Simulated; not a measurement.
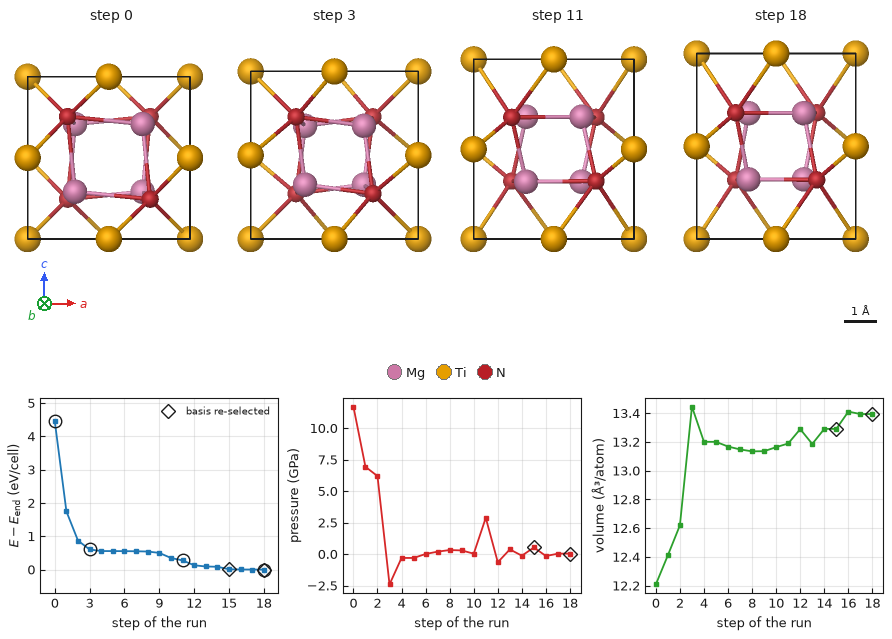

Frames of a relaxation of crystalline Mg$_{4}$Ti$_{3}$N$_{4}$ (a generated structure, set up in P-43m) (coarse preliminary run), marked on the history of the run. The picture is a ball-and-stick view of the cell of the calculation, seen along the b axis.

These are results of DFT PBE, scalar-relativistic, plane waves, PAW, not measurements.

Input file:
```yaml
crystal:
  lattice:
    - [5.12099725, 0.0, 0.0]
    - [0.0, 5.12099725, 0.0]
    - [0.0, 0.0, 5.12099725]
  atoms:
    - { symbol: Mg, position: [0.2917, 0.2917, 0.2917] }
    - { symbol: Mg, position: [0.2917, 0.7083, 0.7083] }
    - { symbol: Mg, position: [0.7083, 0.2917, 0.7083] }
    - { symbol: Mg, position: [0.7083, 0.7083, 0.2917] }
    - { symbol: Ti, position: [0.0, 0.0, 0.5], spin: -1.0 }
    - { symbol: Ti, position: [0.5, 0.0, 0.0], spin: 1.0 }
    - { symbol: Ti, position: [0.0, 0.5, 0.0], spin: 1.0 }
    - { symbol: "N", position: [0.245687, 0.245687, 0.754313] }
    - { symbol: "N", position: [0.754313, 0.754313, 0.754313] }
    - { symbol: "N", position: [0.245687, 0.754313, 0.245687] }
    - { symbol: "N", position: [0.754313, 0.245687, 0.245687] }
basis:
  ecutwfc: 420
kpoints:
  mp_grid: { grid: [4, 4, 4] }
hamiltonian:
  xc: pbe
scf:
  occupations: { method: gaussian, width: 0.1 }
  lower_state_search: "off"
output:
  forces: true
  stress: true
  eigenvalues: true
  populations: true
magnetization:
  spin_polarized: true
relax:
  adjacent_minimum: "off"
  f_tol: 0.04
  max_steps: 70
  cell: { stress_tol: 0.4 }
```

Launched with:
```bash
dft run input.yaml --threads 1 --pin off --max-ram 2560MiB --backend cpu --events-out ev --progress --plain --runs-dir out
```

What happens along the run?

After 16 accepted moves (18 points after the start) the energy has fallen by 4.448 eV per cell of the calculation. The largest force component goes from 2.4 to 0.022 eV/Å. Pressure: 11.71 GPa at the start and 0.05 GPa at the end. The SCF was repeated twice at an unchanged geometry on a basis and grid sized afresh for the cell, which shifted the energy by 75.5 meV per cell of the calculation at most. The largest moves relative to the cell, 0.43 Å, are those of N8, N9, N10 and N11. N10 goes along +c. Largest moves by element: N 0.43 Å, Mg 0.30 Å. Ti stays in place. The volume changes by +9.7 %, with a = b 5.121 → 5.018 Å (−2.0 %), c 5.121 → 5.852 Å (+14.3 %). Among the contacts that change: Mg1–Mg4 3.017 → 2.469 Å, Ti6–N10 2.205 → 2.577 Å, Mg1–Mg2 3.017 → 2.721 Å, Mg1–Ti6 2.367 → 2.642 Å. Bond angles that change, for instance: N8–Ti6–N9 110.4° → 87.0°, Ti6–N9–Ti7 110.4° → 87.0°, N8–Ti6–N10 107.6° → 120.5°. The space group (tolerance 0.01 Å) goes from P-43m (No. 215) to P-42m (No. 111). The program noted that the starting moments weren't kept. The run took 15 min on 1 thread of Intel(R) Xeon(R) Processor @ 2.70GHz (shared host), peak memory 0.58 GiB. Energy changes below include the shifts from bases selected anew. From step 0 to 3: Mg atoms move most (0.30 Å), volume +10.1 %, energy −3.843 eV per cell of the calculation. From step 3 to 11: N atoms move most (0.38 Å), volume −1.9 %, energy −0.328 eV per cell of the calculation. From step 11 to 18: N atoms move most (0.06 Å), volume +1.6 %, energy −0.277 eV per cell of the calculation.
